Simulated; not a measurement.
## Molecular dynamics of SiNH3ClF3 (part 1 of 2)

System: SiNH3ClF3.
Method: RKS B3LYP/def2-SVP.

It belongs to a series of runs on one base structure; here: dynamics from the highest image of the converged band. Figures and captions count atoms from 1; the log counts them from 0 in places.

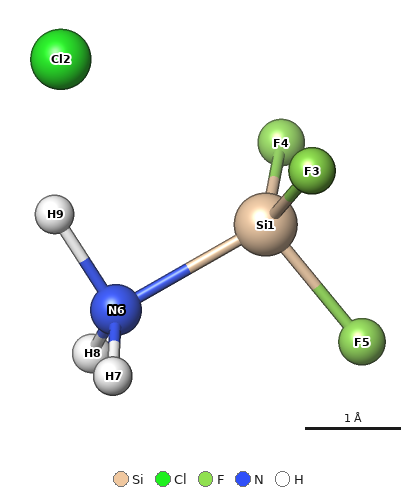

*The input geometry (ball-and-stick view, seen on its broad side; atoms are numbered from 1 in the order of the input).*

**Input**
```yaml
crystal:
  periodic: [false, false, false]
  atoms:
    - { symbol: Si, position_ang: [-0.41112, 0.04813, -0.149585] }
    - { symbol: Cl, position_ang: [0.191303, 0.710938, 2.510641] }
    - { symbol: F, position_ang: [0.764524, -1.004365, 0.060855] }
    - { symbol: F, position_ang: [-0.092726, 1.587631, -0.40069] }
    - { symbol: F, position_ang: [-1.049222, -0.415664, -1.560277] }
    - { symbol: "N", position_ang: [-1.833179, -0.227751, 0.946714] }
    - { symbol: H, position_ang: [-2.157524, -1.200231, 0.963469] }
    - { symbol: H, position_ang: [-2.632152, 0.378456, 0.733948] }
    - { symbol: H, position_ang: [-1.230203, 0.122855, 1.940026] }
basis:
  gaussian: { orbitals: def2-SVP }
hamiltonian:
  xc: b3lyp
md:
  timestep: 0.5
  n_steps: 92
  ensemble: nve
  temperature: 100.0
  initial_velocities: maxwell_boltzmann
  seed: 7210
```

Launch command:
```bash
dft run input.yaml --threads 2 --pin off --max-ram 3072MiB --backend cpu --events-out ev --progress --plain --runs-dir out
```

**The program's output**
```
Engine: dft, x86_64-unknown-linux-gnu
Functional definition: B3LYP
  parameter a0 = 0.2
  parameter ax = 0.72
  parameter ac = 0.81
  exchange = (1 - a0 - ax)*slater_x + ax*b88_x + a0*exact_x
  correlation = (1 - ac)*vwn_rpa_c + ac*lyp_c
1074 factors; integrals over basis functions are off by at most 4.4e-4 eV
mean field evaluation 1: about -30074.9542 eV, gradient 6.5e1 eV
mean field evaluation 2: about -30069.0496 eV, gradient 8.9e1 eV
mean field evaluation 4: about -30082.1023 eV, gradient 1.6e0 eV
mean field evaluation 8: about -30082.1234 eV, gradient 1.2e-1 eV
mean field evaluation 16: about -30082.1234 eV, gradient 1.2e-5 eV
mean field -30082.12338750 eV, -1105.4976440950 hartree, gradient 1.2e-5 eV, S^2 0.000000; 0 other end points of the search recorded, 0 dependent functions left out
the calculation of the forces begins
reference -30082.12359833 eV, -1105.4976518427 hartree; 34, 34 occupied and 73, 73 virtual orbitals, 1074 factors
md step     0: t =     0.00 fs  T =   100.0 K  F+E_penalty+E_count = -30082.12338750 eV  E_kin = 0.090482 eV  conserved = -30082.03290550 eV  (26 SCF iters)
these checks for a lower state are left out or cut short: starts, cluster_reference, orbital_swaps, neighbouring_geometries, increment
1074 factors; integrals over basis functions are off by at most 4.4e-4 eV
mean field -30082.12111901 eV, -1105.4975607295 hartree, gradient 7.9e-6 eV, S^2 0.000000; 0 other end points of the search recorded, 0 dependent functions left out
the calculation of the forces begins
reference -30082.12132933 eV, -1105.4975684586 hartree; 34, 34 occupied and 73, 73 virtual orbitals, 1074 factors
md step     1: t =     0.50 fs  T =    97.5 K  F+E_penalty+E_count = -30082.12111901 eV  E_kin = 0.088261 eV  conserved = -30082.03285835 eV  (25 SCF iters)
[... from here on the SCF iterations and repeated set-up lines of each step are left out, up to the last step ...]
md step     2: t =     1.00 fs  T =    91.1 K  F+E_penalty+E_count = -30082.11514136 eV  E_kin = 0.082428 eV  conserved = -30082.03271384 eV  (24 SCF iters)
md step     3: t =     1.50 fs  T =    83.1 K  F+E_penalty+E_count = -30082.10772135 eV  E_kin = 0.075190 eV  conserved = -30082.03253112 eV  (23 SCF iters)
md step     4: t =     2.00 fs  T =    76.6 K  F+E_penalty+E_count = -30082.10168879 eV  E_kin = 0.069292 eV  conserved = -30082.03239688 eV  (23 SCF iters)
md step     5: t =     2.50 fs  T =    73.8 K  F+E_penalty+E_count = -30082.09911021 eV  E_kin = 0.066731 eV  conserved = -30082.03237894 eV  (23 SCF iters)
md step     6: t =     3.00 fs  T =    74.9 K  F+E_penalty+E_count = -30082.10026284 eV  E_kin = 0.067778 eV  conserved = -30082.03248450 eV  (23 SCF iters)
md step     7: t =     3.50 fs  T =    78.3 K  F+E_penalty+E_count = -30082.10352446 eV  E_kin = 0.070868 eV  conserved = -30082.03265599 eV  (23 SCF iters)
md step     8: t =     4.00 fs  T =    81.2 K  F+E_penalty+E_count = -30082.10624555 eV  E_kin = 0.073439 eV  conserved = -30082.03280630 eV  (23 SCF iters)
md step     9: t =     4.50 fs  T =    80.9 K  F+E_penalty+E_count = -30082.10607482 eV  E_kin = 0.073207 eV  conserved = -30082.03286812 eV  (23 SCF iters)
md step    10: t =     5.00 fs  T =    76.5 K  F+E_penalty+E_count = -30082.10200757 eV  E_kin = 0.069185 eV  conserved = -30082.03282236 eV  (23 SCF iters)
md step    11: t =     5.50 fs  T =    68.5 K  F+E_penalty+E_count = -30082.09470969 eV  E_kin = 0.062014 eV  conserved = -30082.03269596 eV  (23 SCF iters)
md step    12: t =     6.00 fs  T =    59.2 K  F+E_penalty+E_count = -30082.08612149 eV  E_kin = 0.053580 eV  conserved = -30082.03254170 eV  (23 SCF iters)
md step    13: t =     6.50 fs  T =    51.1 K  F+E_penalty+E_count = -30082.07864335 eV  E_kin = 0.046229 eV  conserved = -30082.03241460 eV  (23 SCF iters)
md step    14: t =     7.00 fs  T =    46.3 K  F+E_penalty+E_count = -30082.07426779 eV  E_kin = 0.041913 eV  conserved = -30082.03235500 eV  (24 SCF iters)
md step    15: t =     7.50 fs  T =    45.9 K  F+E_penalty+E_count = -30082.07392980 eV  E_kin = 0.041549 eV  conserved = -30082.03238098 eV  (24 SCF iters)
md step    16: t =     8.00 fs  T =    49.4 K  F+E_penalty+E_count = -30082.07722054 eV  E_kin = 0.044736 eV  conserved = -30082.03248419 eV  (24 SCF iters)
md step    17: t =     8.50 fs  T =    55.1 K  F+E_penalty+E_count = -30082.08252181 eV  E_kin = 0.049890 eV  conserved = -30082.03263165 eV  (24 SCF iters)
md step    18: t =     9.00 fs  T =    60.5 K  F+E_penalty+E_count = -30082.08753912 eV  E_kin = 0.054768 eV  conserved = -30082.03277142 eV  (25 SCF iters)
md step    19: t =     9.50 fs  T =    63.3 K  F+E_penalty+E_count = -30082.09012850 eV  E_kin = 0.057282 eV  conserved = -30082.03284620 eV  (24 SCF iters)
md step    20: t =    10.00 fs  T =    62.3 K  F+E_penalty+E_count = -30082.08918802 eV  E_kin = 0.056372 eV  conserved = -30082.03281589 eV  (25 SCF iters)
md step    21: t =    10.50 fs  T =    58.1 K  F+E_penalty+E_count = -30082.08525959 eV  E_kin = 0.052578 eV  conserved = -30082.03268189 eV  (28 SCF iters)
md step    22: t =    11.00 fs  T =    53.0 K  F+E_penalty+E_count = -30082.08047399 eV  E_kin = 0.047976 eV  conserved = -30082.03249828 eV  (25 SCF iters)
md step    23: t =    11.50 fs  T =    50.1 K  F+E_penalty+E_count = -30082.07769288 eV  E_kin = 0.045339 eV  conserved = -30082.03235401 eV  (23 SCF iters)
md step    24: t =    12.00 fs  T =    51.7 K  F+E_penalty+E_count = -30082.07914686 eV  E_kin = 0.046822 eV  conserved = -30082.03232515 eV  (25 SCF iters)
md step    25: t =    12.50 fs  T =    58.4 K  F+E_penalty+E_count = -30082.08528032 eV  E_kin = 0.052851 eV  conserved = -30082.03242893 eV  (24 SCF iters)
md step    26: t =    13.00 fs  T =    68.4 K  F+E_penalty+E_count = -30082.09449315 eV  E_kin = 0.061881 eV  conserved = -30082.03261214 eV  (24 SCF iters)
md step    27: t =    13.50 fs  T =    78.6 K  F+E_penalty+E_count = -30082.10394628 eV  E_kin = 0.071161 eV  conserved = -30082.03278483 eV  (26 SCF iters)
md step    28: t =    14.00 fs  T =    86.3 K  F+E_penalty+E_count = -30082.11093514 eV  E_kin = 0.078064 eV  conserved = -30082.03287158 eV  (27 SCF iters)
md step    29: t =    14.50 fs  T =    89.8 K  F+E_penalty+E_count = -30082.11406039 eV  E_kin = 0.081215 eV  conserved = -30082.03284574 eV  (27 SCF iters)
md step    30: t =    15.00 fs  T =    89.5 K  F+E_penalty+E_count = -30082.11366945 eV  E_kin = 0.080938 eV  conserved = -30082.03273103 eV  (27 SCF iters)
md step    31: t =    15.50 fs  T =    87.2 K  F+E_penalty+E_count = -30082.11151929 eV  E_kin = 0.078939 eV  conserved = -30082.03258040 eV  (27 SCF iters)
md step    32: t =    16.00 fs  T =    85.7 K  F+E_penalty+E_count = -30082.10996047 eV  E_kin = 0.077509 eV  conserved = -30082.03245133 eV  (27 SCF iters)
md step    33: t =    16.50 fs  T =    86.9 K  F+E_penalty+E_count = -30082.11102796 eV  E_kin = 0.078640 eV  conserved = -30082.03238804 eV  (26 SCF iters)
md step    34: t =    17.00 fs  T =    92.1 K  F+E_penalty+E_count = -30082.11573602 eV  E_kin = 0.083325 eV  conserved = -30082.03241115 eV  (24 SCF iters)
md step    35: t =    17.50 fs  T =   100.8 K  F+E_penalty+E_count = -30082.12374509 eV  E_kin = 0.091231 eV  conserved = -30082.03251385 eV  (27 SCF iters)
md step    36: t =    18.00 fs  T =   111.4 K  F+E_penalty+E_count = -30082.13346421 eV  E_kin = 0.100800 eV  conserved = -30082.03266407 eV  (26 SCF iters)
md step    37: t =    18.50 fs  T =   121.3 K  F+E_penalty+E_count = -30082.14256969 eV  E_kin = 0.109760 eV  conserved = -30082.03280959 eV  (27 SCF iters)
md step    38: t =    19.00 fs  T =   128.1 K  F+E_penalty+E_count = -30082.14883826 eV  E_kin = 0.115947 eV  conserved = -30082.03289128 eV  (27 SCF iters)
md step    39: t =    19.50 fs  T =   130.6 K  F+E_penalty+E_count = -30082.15106831 eV  E_kin = 0.118202 eV  conserved = -30082.03286602 eV  (27 SCF iters)
md step    40: t =    20.00 fs  T =   129.3 K  F+E_penalty+E_count = -30082.14973151 eV  E_kin = 0.117000 eV  conserved = -30082.03273107 eV  (27 SCF iters)
md step    41: t =    20.50 fs  T =   126.5 K  F+E_penalty+E_count = -30082.14697747 eV  E_kin = 0.114439 eV  conserved = -30082.03253844 eV  (27 SCF iters)
md step    42: t =    21.00 fs  T =   125.4 K  F+E_penalty+E_count = -30082.14581343 eV  E_kin = 0.113436 eV  conserved = -30082.03237723 eV  (24 SCF iters)
md step    43: t =    21.50 fs  T =   128.7 K  F+E_penalty+E_count = -30082.14873571 eV  E_kin = 0.116408 eV  conserved = -30082.03232808 eV  (27 SCF iters)
md step    44: t =    22.00 fs  T =   137.1 K  F+E_penalty+E_count = -30082.15650820 eV  E_kin = 0.124094 eV  conserved = -30082.03241444 eV  (24 SCF iters)
md step    45: t =    22.50 fs  T =   149.4 K  F+E_penalty+E_count = -30082.16780762 eV  E_kin = 0.135219 eV  conserved = -30082.03258849 eV  (24 SCF iters)
md step    46: t =    23.00 fs  T =   162.7 K  F+E_penalty+E_count = -30082.17994612 eV  E_kin = 0.147184 eV  conserved = -30082.03276200 eV  (25 SCF iters)
md step    47: t =    23.50 fs  T =   173.9 K  F+E_penalty+E_count = -30082.19021292 eV  E_kin = 0.157355 eV  conserved = -30082.03285805 eV  (24 SCF iters)
md step    48: t =    24.00 fs  T =   181.5 K  F+E_penalty+E_count = -30082.19706598 eV  E_kin = 0.164220 eV  conserved = -30082.03284648 eV  (23 SCF iters)
md step    49: t =    24.50 fs  T =   185.5 K  F+E_penalty+E_count = -30082.20062689 eV  E_kin = 0.167880 eV  conserved = -30082.03274678 eV  (24 SCF iters)
md step    50: t =    25.00 fs  T =   187.7 K  F+E_penalty+E_count = -30082.20240737 eV  E_kin = 0.169799 eV  conserved = -30082.03260876 eV  (24 SCF iters)
md step    51: t =    25.50 fs  T =   190.2 K  F+E_penalty+E_count = -30082.20454872 eV  E_kin = 0.172062 eV  conserved = -30082.03248698 eV  (24 SCF iters)
md step    52: t =    26.00 fs  T =   195.1 K  F+E_penalty+E_count = -30082.20895723 eV  E_kin = 0.176533 eV  conserved = -30082.03242378 eV  (24 SCF iters)
md step    53: t =    26.50 fs  T =   203.6 K  F+E_penalty+E_count = -30082.21662579 eV  E_kin = 0.184186 eV  conserved = -30082.03243952 eV  (24 SCF iters)
md step    54: t =    27.00 fs  T =   215.3 K  F+E_penalty+E_count = -30082.22730502 eV  E_kin = 0.194776 eV  conserved = -30082.03252941 eV  (24 SCF iters)
md step    55: t =    27.50 fs  T =   228.7 K  F+E_penalty+E_count = -30082.23958111 eV  E_kin = 0.206917 eV  conserved = -30082.03266459 eV  (25 SCF iters)
md step    56: t =    28.00 fs  T =   241.5 K  F+E_penalty+E_count = -30082.25134418 eV  E_kin = 0.218547 eV  conserved = -30082.03279693 eV  (25 SCF iters)
md step    57: t =    28.50 fs  T =   251.6 K  F+E_penalty+E_count = -30082.26055542 eV  E_kin = 0.227684 eV  conserved = -30082.03287138 eV  (25 SCF iters)
md step    58: t =    29.00 fs  T =   257.8 K  F+E_penalty+E_count = -30082.26610805 eV  E_kin = 0.233262 eV  conserved = -30082.03284643 eV  (24 SCF iters)
md step    59: t =    29.50 fs  T =   260.5 K  F+E_penalty+E_count = -30082.26845672 eV  E_kin = 0.235739 eV  conserved = -30082.03271766 eV  (25 SCF iters)
md step    60: t =    30.00 fs  T =   262.1 K  F+E_penalty+E_count = -30082.26965280 eV  E_kin = 0.237121 eV  conserved = -30082.03253224 eV  (24 SCF iters)
md step    61: t =    30.50 fs  T =   265.5 K  F+E_penalty+E_count = -30082.27259367 eV  E_kin = 0.240218 eV  conserved = -30082.03237560 eV  (24 SCF iters)
md step    62: t =    31.00 fs  T =   273.4 K  F+E_penalty+E_count = -30082.27970579 eV  E_kin = 0.247376 eV  conserved = -30082.03232932 eV  (24 SCF iters)
md step    63: t =    31.50 fs  T =   286.6 K  F+E_penalty+E_count = -30082.29170538 eV  E_kin = 0.259282 eV  conserved = -30082.03242291 eV  (25 SCF iters)
md step    64: t =    32.00 fs  T =   303.4 K  F+E_penalty+E_count = -30082.30715677 eV  E_kin = 0.274543 eV  conserved = -30082.03261397 eV  (24 SCF iters)
md step    65: t =    32.50 fs  T =   320.8 K  F+E_penalty+E_count = -30082.32311326 eV  E_kin = 0.290299 eV  conserved = -30082.03281441 eV  (30 SCF iters)
md step    66: t =    33.00 fs  T =   335.5 K  F+E_penalty+E_count = -30082.33646234 eV  E_kin = 0.303523 eV  conserved = -30082.03293969 eV  (28 SCF iters)
md step    67: t =    33.50 fs  T =   345.1 K  F+E_penalty+E_count = -30082.34523483 eV  E_kin = 0.312287 eV  conserved = -30082.03294798 eV  (29 SCF iters)
md step    68: t =    34.00 fs  T =   349.7 K  F+E_penalty+E_count = -30082.34927910 eV  E_kin = 0.316431 eV  conserved = -30082.03284801 eV  (30 SCF iters)
md step    69: t =    34.50 fs  T =   350.9 K  F+E_penalty+E_count = -30082.35014623 eV  E_kin = 0.317461 eV  conserved = -30082.03268528 eV  (30 SCF iters)
md step    70: t =    35.00 fs  T =   351.3 K  F+E_penalty+E_count = -30082.35039413 eV  E_kin = 0.317876 eV  conserved = -30082.03251832 eV  (25 SCF iters)
md step    71: t =    35.50 fs  T =   354.0 K  F+E_penalty+E_count = -30082.35266254 eV  E_kin = 0.320262 eV  conserved = -30082.03240033 eV  (25 SCF iters)
md step    72: t =    36.00 fs  T =   360.8 K  F+E_penalty+E_count = -30082.35882120 eV  E_kin = 0.326454 eV  conserved = -30082.03236712 eV  (24 SCF iters)
md step    73: t =    36.50 fs  T =   372.4 K  F+E_penalty+E_count = -30082.36939774 eV  E_kin = 0.336968 eV  conserved = -30082.03242926 eV  (23 SCF iters)
md step    74: t =    37.00 fs  T =   387.8 K  F+E_penalty+E_count = -30082.38341524 eV  E_kin = 0.350847 eV  conserved = -30082.03256830 eV  (24 SCF iters)
md step    75: t =    37.50 fs  T =   404.5 K  F+E_penalty+E_count = -30082.39870197 eV  E_kin = 0.365965 eV  conserved = -30082.03273691 eV  (24 SCF iters)
md step    76: t =    38.00 fs  T =   419.7 K  F+E_penalty+E_count = -30082.41264486 eV  E_kin = 0.379774 eV  conserved = -30082.03287091 eV  (24 SCF iters)
md step    77: t =    38.50 fs  T =   431.3 K  F+E_penalty+E_count = -30082.42319579 eV  E_kin = 0.390284 eV  conserved = -30082.03291172 eV  (24 SCF iters)
md step    78: t =    39.00 fs  T =   438.7 K  F+E_penalty+E_count = -30082.42976672 eV  E_kin = 0.396931 eV  conserved = -30082.03283571 eV  (24 SCF iters)
md step    79: t =    39.50 fs  T =   443.1 K  F+E_penalty+E_count = -30082.43356377 eV  E_kin = 0.400888 eV  conserved = -30082.03267558 eV  (24 SCF iters)
md step    80: t =    40.00 fs  T =   447.1 K  F+E_penalty+E_count = -30082.43706407 eV  E_kin = 0.404553 eV  conserved = -30082.03251156 eV  (23 SCF iters)
md step    81: t =    40.50 fs  T =   453.5 K  F+E_penalty+E_count = -30082.44277973 eV  E_kin = 0.410349 eV  conserved = -30082.03243089 eV  (23 SCF iters)
md step    82: t =    41.00 fs  T =   463.6 K  F+E_penalty+E_count = -30082.45194001 eV  E_kin = 0.419465 eV  conserved = -30082.03247462 eV  (23 SCF iters)
md step    83: t =    41.50 fs  T =   476.6 K  F+E_penalty+E_count = -30082.46387505 eV  E_kin = 0.431263 eV  conserved = -30082.03261216 eV  (23 SCF iters)
md step    84: t =    42.00 fs  T =   490.4 K  F+E_penalty+E_count = -30082.47647223 eV  E_kin = 0.443708 eV  conserved = -30082.03276378 eV  (24 SCF iters)
md step    85: t =    42.50 fs  T =   502.3 K  F+E_penalty+E_count = -30082.48738092 eV  E_kin = 0.454530 eV  conserved = -30082.03285127 eV  (23 SCF iters)
md step    86: t =    43.00 fs  T =   511.0 K  F+E_penalty+E_count = -30082.49521776 eV  E_kin = 0.462380 eV  conserved = -30082.03283808 eV  (26 SCF iters)
md step    87: t =    43.50 fs  T =   516.6 K  F+E_penalty+E_count = -30082.50014972 eV  E_kin = 0.467411 eV  conserved = -30082.03273902 eV  (24 SCF iters)
md step    88: t =    44.00 fs  T =   520.6 K  F+E_penalty+E_count = -30082.50368855 eV  E_kin = 0.471085 eV  conserved = -30082.03260340 eV  (24 SCF iters)
md step    89: t =    44.50 fs  T =   525.5 K  F+E_penalty+E_count = -30082.50793876 eV  E_kin = 0.475450 eV  conserved = -30082.03248896 eV  (27 SCF iters)
md step    90: t =    45.00 fs  T =   533.0 K  F+E_penalty+E_count = -30082.51469420 eV  E_kin = 0.482254 eV  conserved = -30082.03244039 eV  (23 SCF iters)
md step    91: t =    45.50 fs  T =   544.0 K  F+E_penalty+E_count = -30082.52472144 eV  E_kin = 0.492243 eV  conserved = -30082.03247827 eV  (23 SCF iters)
these checks for a lower state are left out or cut short: starts, cluster_reference, orbital_swaps, neighbouring_geometries, increment
1074 factors; integrals over basis functions are off by at most 1.1e-3 eV
mean field -30082.53742703 eV, -1105.5128597673 hartree, gradient 1.1e-5 eV, S^2 0.000000; 0 other end points of the search recorded, 0 dependent functions left out
the calculation of the forces begins
reference -30082.53765046 eV, -1105.5128679780 hartree; 34, 34 occupied and 73, 73 virtual orbitals, 1074 factors
1074 factors; integrals over basis functions are off by at most 1.1e-3 eV
mean field evaluation 640: about -30082.5374 eV, gradient 2.9e-3 eV
mean field -30082.53742703 eV, -1105.5128597673 hartree, gradient 1.1e-5 eV, S^2 0.000000; 1 other end points of the search recorded, 0 dependent functions left out
the calculation of the forces begins
reference -30082.53765046 eV, -1105.5128679780 hartree; 34, 34 occupied and 73, 73 virtual orbitals, 1074 factors
md step    92: t =    46.00 fs  T =   557.9 K  F+E_penalty+E_count = -30082.53742703 eV  E_kin = 0.504832 eV  conserved = -30082.03259474 eV  (26 SCF iters)
```

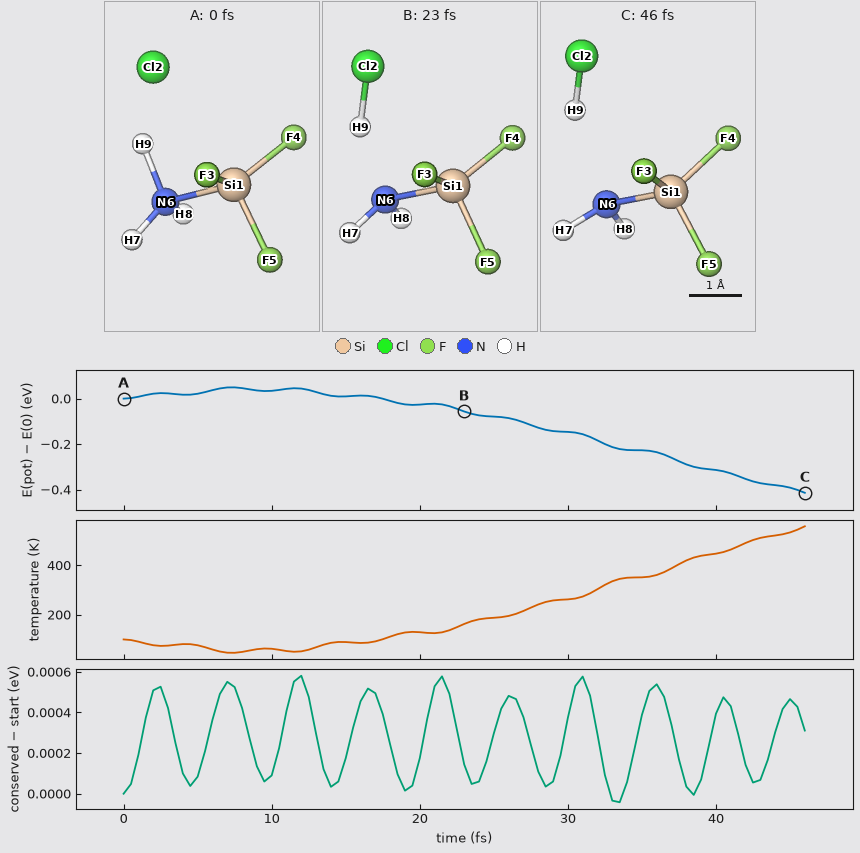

*Frames of the molecular dynamics (ball-and-stick, seen at a tilt) above the curves, on which the letters mark them.*

The trajectory kept here has 93 frames over 46 fs. The temperature starts at 100 K, ranges from 46 to 558 K and averages 352 K over the second half. The potential energy ends 0.414 eV below its first value. The conserved quantity stays within 0.00062 eV. After an unweighted best fit of the last frame on the first, the root-mean-square displacement is 0.27 Å, and H9 has moved furthest (0.57 Å).

Run time: a run of the B3LYP/def2-SVP dynamics calculation behind this (9 atoms in its input) took 5.7 min of wall time on 2 threads of Intel Xeon Platinum 8259CL (Skylake/Cascade Lake), with a peak memory of 0.27 GiB. The host was shared with other jobs. The program was a development build.
